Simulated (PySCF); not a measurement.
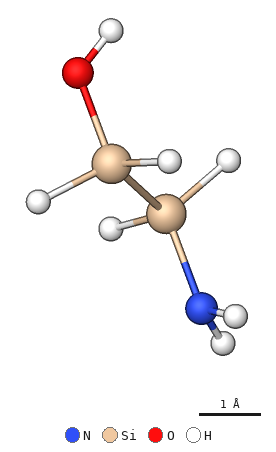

Si2NH7O, before the relaxation. The picture is a ball-and-stick view, seen from a free direction.

The start comes from GFN2-xTB.

All numbers below come from PBE0-D3(BJ)/def2-SVP geometry optimisation, gas phase (PySCF).

```xyz
11

N    -1.8837   -0.1990   -0.8746
Si   -0.7896   -0.1234    0.4565
Si    1.3174   -0.0650   -0.4528
O     2.4458    0.0425    0.7234
H    -1.7708    0.4400   -1.6445
H    -2.8646   -0.3283   -0.6873
H    -1.0597    1.0113    1.3791
H    -1.1390   -1.3103    1.2482
H     1.5172    1.0661   -1.3804
H     1.7882   -1.2741   -1.1217
H     2.4443    0.7429    1.3681
```

Where does the relaxation end?

Answer. The energy falls by 0.223 eV in 9 geometry steps. The largest force component goes from 1 to 0.011 eV/Å. The atom that moves furthest after the best rigid fit is H11 (0.22 Å). By element the largest moves are H 0.22 Å, O 0.15 Å, N 0.09 Å, Si 0.08 Å. Among the contacts that change: Si2–Si3 2.296 → 2.350 Å, Si3–O4 1.634 → 1.675 Å, Si3–H10 1.460 → 1.490 Å, Si3–H9 1.476 → 1.504 Å. Among the angles between lasting bonds that change: O4–Si3–H10 99.3° → 106.1°, Si3–O4–H11 122.3° → 115.7°, Si3–Si2–H7 113.1° → 107.6°. The run took of the order of 29 core-seconds on a shared host.

Final geometry:

```xyz
11

N    -1.9062   -0.1106   -0.9012
Si   -0.8025   -0.1730    0.4385
Si    1.3803   -0.1146   -0.4292
O     2.5033    0.1744    0.7797
H    -1.7872    0.6127   -1.6022
H    -2.8919   -0.2949   -0.7481
H    -0.9189    0.9358    1.4580
H    -1.0616   -1.4409    1.1886
H     1.4342    0.9353   -1.5045
H     1.7646   -1.4149   -1.0475
H     2.2914    0.8934    1.3820
```

The end point in the same view:

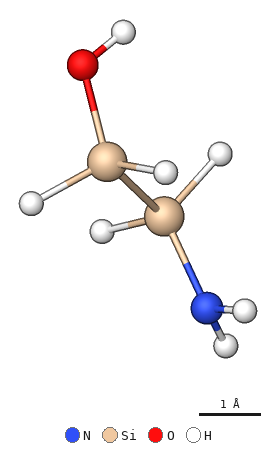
